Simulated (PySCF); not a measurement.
# CHO2 (SMILES [O]C=O) at 6 levels

We compute a comparison of 6 runs (UHF/STO-3G, UHF/def2-SVP, UB3LYP/6-31G*, UMP2/6-31G**, UMP2/def2-TZVP, UCCSD(T)/def2-SVP) of CHO2. The job is set up through a Python script.

Program for the calculation: PySCF 2.14.0.

## Step 1: The molecule

The species is CHO2 (4 atoms), meant as a doublet with charge 0. As SMILES, `[O]C=O`. The shape is that of a PBE0-D4/def2-TZVP optimisation.

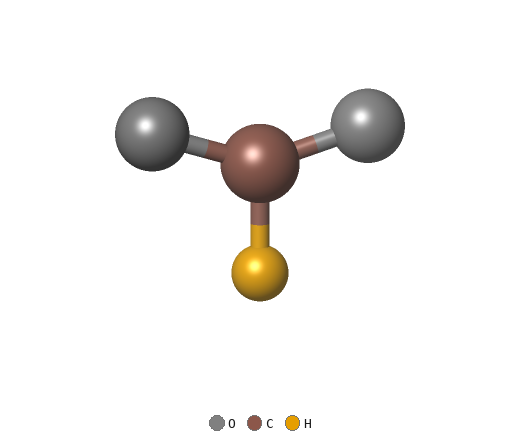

The structure, seen from a chosen angle (oxygen grey, carbon brown, hydrogen amber).

## Step 2: Energy and forces at UHF/STO-3G (run 1)

input.xyz

```xyz
4
CHO2
O     -1.139100     0.040200     0.481900
C     -0.004500    -0.097700     0.071000
O      1.014500    -0.755200     0.138000
H      0.184800     0.752600    -0.711300
```

run.py

```python
from pyscf import gto, scf

mol = gto.Mole()
mol.atom = 'input.xyz'
mol.verbose = 3
mol.charge = 0
mol.max_memory = 1860
mol.basis = 'sto-3g'
mol.spin = 1
mol.build()

myscf = scf.UHF(mol)
myscf.conv_tol = 1e-10
myscf.kernel()
if not myscf.converged:
    myscf = myscf.newton().run(myscf.mo_coeff, myscf.mo_occ)

etot = myscf.e_tot
print(f'total energy: {etot:.8f} hartree')
grad = myscf.nuc_grad_method().kernel()
dip = myscf.dip_moment()
pop, q = myscf.mulliken_pop()
```

On the command line:

```
$ OMP_NUM_THREADS=1 python run.py
```

Standard output:

```text
converged SCF energy = -185.51440875022  <S^2> = 0.77890992  2S+1 = 2.0287039
total energy: -185.51440875 hartree
--------------- UHF gradients ---------------
         x                y                z
0 O     0.0671508672     0.0039410286    -0.0342148929
1 C    -0.0108525255    -0.0488068067     0.0449048531
2 O    -0.0553513373     0.0492066534    -0.0146703695
3 H    -0.0009470044    -0.0043408754     0.0039804094
----------------------------------------------
Dipole moment(X, Y, Z, Debye):  0.23041,  1.03562, -0.95260
 ** Mulliken pop       alpha | beta **
pop of  0 O 1s        0.99906 | 0.99907
pop of  0 O 2s        0.94128 | 0.93321
pop of  0 O 2px       0.66973 | 0.61991
pop of  0 O 2py       0.88404 | 0.69515
pop of  0 O 2pz       0.84517 | 0.63196
pop of  1 C 1s        0.99691 | 0.99721
pop of  1 C 2s        0.48718 | 0.56355
pop of  1 C 2px       0.39733 | 0.46387
pop of  1 C 2py       0.41142 | 0.49502
pop of  1 C 2pz       0.41093 | 0.49073
pop of  2 O 1s        0.99906 | 0.99907
pop of  2 O 2s        0.94128 | 0.93321
pop of  2 O 2px       0.70452 | 0.70066
pop of  2 O 2py       0.82627 | 0.56110
pop of  2 O 2pz       0.86813 | 0.68529
pop of  3 H 1s        0.61769 | 0.23099
In total            12.00000 | 11.00000
 ** Mulliken atomic charges   ( Nelec_alpha | Nelec_beta ) **
charge of  0O =     -0.21857  (     4.33927      3.87930 )
charge of  1C =      0.28585  (     2.70377      3.01038 )
charge of  2O =     -0.21859  (     4.33927      3.87933 )
charge of  3H =      0.15131  (     0.61769      0.23099 )
```

Run time: 2.2 s. Hardware: 1 thread of Intel Xeon Platinum 8259CL at 2.50GHz (Skylake/Cascade Lake), shared host; peak memory 0.12 GiB.

## Step 3: Energy and forces at UHF/def2-SVP (run 2)

job.py

```python
from pyscf import gto, scf

mol = gto.M(
    atom=[
    ('O', (-1.139100, 0.040200, 0.481900)),
    ('C', (-0.004500, -0.097700, 0.071000)),
    ('O', (1.014500, -0.755200, 0.138000)),
    ('H', (0.184800, 0.752600, -0.711300)),
],
    spin=1,
    basis='def2-svp',
    verbose=3,
    max_memory=1860,
)

hf = scf.UHF(mol)
hf.conv_tol = 1e-10
hf.kernel()
if not hf.converged:
    hf = hf.newton().run(hf.mo_coeff, hf.mo_occ)

energy = hf.e_tot
print(f'total energy: {energy:.8f} hartree')
grad = hf.nuc_grad_method().kernel()
hf.analyze()
```

On the command line:

```
$ OMP_NUM_THREADS=1 python job.py
```

Standard output:

```text
converged SCF energy = -187.932427587611  <S^2> = 0.78339514  2S+1 = 2.0331209
total energy: -187.93242759 hartree
--------------- UHF gradients ---------------
         x                y                z
0 O    -0.0382964995     0.0059174009     0.0128310248
1 C     0.0039366022     0.0177256317    -0.0162837325
2 O     0.0349077456    -0.0211030600     0.0011278937
3 H    -0.0005478484    -0.0025399726     0.0023248140
----------------------------------------------
**** MO energy ****
                             alpha | beta                alpha | beta
MO #1   energy= -20.6377729248897  | -20.6163922654162  occ= 1 | 1
MO #2   energy= -20.6377083265785  | -20.6163007871166  occ= 1 | 1
MO #3   energy= -11.4357315588978  | -11.4428871794737  occ= 1 | 1
[... 43 lines of this table left out ...]
MO #47  energy= 4.14067826192318   | 4.16730287319696   occ= 0 | 0

To work with the spin densities directly, `use mulliken_meta_spin()` only printing them here.

 ** Mulliken spin pop alpha/beta on meta-lowdin orthogonal AOs **
 ** Mulliken Spin Density (per atom)  **
spin density of  0 O =      0.41185
spin density of  1 C =     -0.17161
spin density of  2 O =      0.41169
spin density of  3 H =      0.34806
 ** Mulliken pop alpha/beta on meta-lowdin orthogonal AOs **
 ** Mulliken atomic charges   ( Nelec_alpha | Nelec_beta ) **
charge of  0O =     -0.38781  (     4.39983      3.98798 )
charge of  1C =      0.57426  (     2.62707      2.79868 )
charge of  2O =     -0.38789  (     4.39979      3.98810 )
charge of  3H =      0.20145  (     0.57331      0.22524 )
Dipole moment(X, Y, Z, Debye):  0.31114,  1.39937, -1.28709
```

It took 3.3 s on 1 thread of Intel Xeon Platinum 8259CL at 2.50GHz (Skylake/Cascade Lake), shared host; peak memory 0.12 GiB.

Runs 3 to 5 aren't shown in full; the table further down has their settings and results.

## Step 4: The energy at UCCSD(T)/def2-SVP (run 6)

start.xyz

```xyz
4
CHO2
O     -1.139100     0.040200     0.481900
C     -0.004500    -0.097700     0.071000
O      1.014500    -0.755200     0.138000
H      0.184800     0.752600    -0.711300
```

calc.py

```python
from pyscf import gto, cc

system = gto.M(
    atom='start.xyz',
    verbose=4,
    charge=0,
    basis='def2-svp',
    spin=1,
    max_memory=1860,
)

hf = system.UHF()
hf.conv_tol = 1e-10
hf.kernel()
if not hf.converged:
    hf = hf.newton().run(hf.mo_coeff, hf.mo_occ)

mycc = cc.CCSD(hf, frozen=3)
mycc.kernel()
e_t = mycc.ccsd_t()
energy = mycc.e_tot + e_t
print(f'total energy: {energy:.8f} hartree')
hf.analyze()
```

On the command line:

```
$ OMP_NUM_THREADS=1 python calc.py
```

Standard output:

```text
PySCF version 2.14.0

[... 121 lines left out ...]
Init t2, MP2 energy = -0.502500155630199
[... 23 lines left out ...]
Total Energy =                        -187.932427587611130
[... 2 lines left out ...]
Two-electron Energy =                  131.849989511304926
[... 5 lines left out ...]
MO #1   energy= -20.6377729248897  | -20.6163922654162  occ= 1 | 1
[... 3 lines left out ...]
MO #47  energy= 4.14067826192318   | 4.16730287319696   occ= 0 | 0
[... 69 lines left out ...]
Dipole moment(X, Y, Z, Debye):  0.31114,  1.39937, -1.28709
```

Run time: 14 s. Hardware: 1 thread of Intel Xeon Platinum 8259CL at 2.50GHz (Skylake/Cascade Lake), shared host; peak memory 0.27 GiB.

## Step 5: All runs side by side

```
run                                level  Cartesian functions  integration grid  energy (Eh)  dipole moment (D) of the reference  HOMO energy (eV)  LUMO energy (eV)  wall time
  1                           UHF/STO-3G                   no                 –  -185.514409                                1.43             -7.02              2.72      2.2 s
  2                         UHF/def2-SVP                   no                 –  -187.932428                                1.93            -11.33             -1.33      3.3 s
  3  UB3LYP/6-31G* (Cartesian functions)                  yes                 5  -189.076905                                1.49             -8.59             -5.48       24 s
  4   UMP2/6-31G** (spherical functions)                   no                 –  -188.570741                                1.87            -11.26             -1.21        6 s
  5                       UMP2/def2-TZVP                   no                 –  -188.786683                                1.83            -11.40             -1.41       42 s
  6                    UCCSD(T)/def2-SVP                   no                 –  -188.457614                                1.93            -11.33             -1.33       14 s
```

## Step 6: What came out

| quantity | value |
| --- | --- |
| run 6: total energy | -188.45761 Eh |
| run 6: dipole moment (Hartree–Fock density) | 1.93 D |
| run 6: HOMO energy (Hartree–Fock orbitals) (highest over α and β) | -11.33 eV |
| run 6: LUMO energy (Hartree–Fock orbitals) (lowest over α and β) | -1.33 eV |
| run 6: correlation energy (3 core orbitals frozen) | -525.2 mEh |
| run 6: (T) correction | -20.72 mEh |
| run 6: ⟨S²⟩ of the reference determinant | 0.783 |
| run 6: T1 diagnostic | 0.024 |

In words: Over runs 1, 2, 3 the dipole moment (its size) runs from 1.43 D (UHF/STO-3G) to 1.93 D (UHF/def2-SVP). In run 1 the basis is minimal, so the values are rough. All runs together took 91 s, the longest 42 s.
